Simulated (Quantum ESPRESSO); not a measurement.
# Electron bands of GeS

A single layer of GeS with a rectangular cell, 2.6 Å from its lowest to its highest nuclei, a = 4.458 Å and b = 3.664 Å in the plane. The bands below were taken from a PBE calculation by Quantum ESPRESSO (a plane-wave cutoff of 1578 eV). Dots are the computed points. Zero is the top of the valence band.

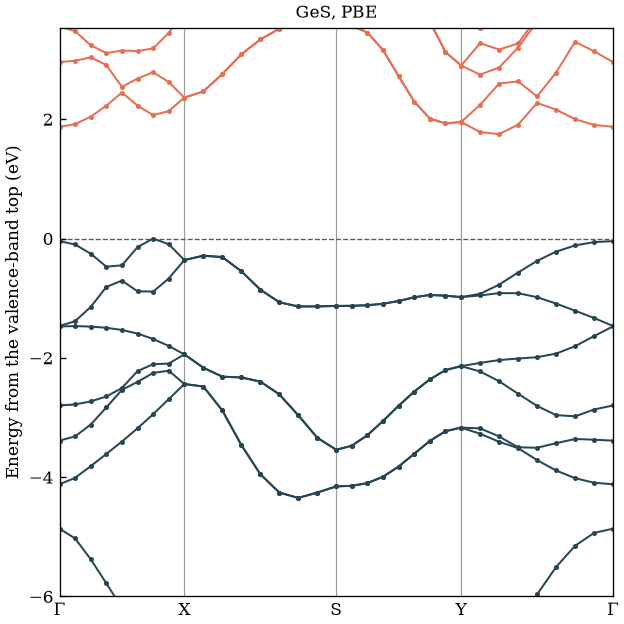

**Where on the path is the highest filled state?** Between X and Γ (about 25 % of the way from X).

**Where does the lowest empty state lie?** Between Y and Γ (about 25 % of the way from Y).

**Is the gap on this path direct, and how large is it?** Indirect, 1.75 eV; the smallest vertical gap is 1.92 eV.

PBE as a rule gives too small a gap, so the measured one is probably larger. Spin–orbit coupling isn't included.

Measured cost of this study's runs, whether or not they are used above (Quantum ESPRESSO's pw.x, PBE, GeS, 4 atoms, cutoff 116 Ry), all on 8 MPI ranks of Intel Xeon 6975P-C (Granite Rapids), shared host:

| run | k-mesh | wall time |
| --- | --- | --- |
| SCF | 8×10×1 | 67 s |
| bands at fixed density | – | 21 s |

Each time is that of one step. Some steps read the files of earlier runs, which need not all be listed here.

[This study's Quantum ESPRESSO runs used version 7.5.]
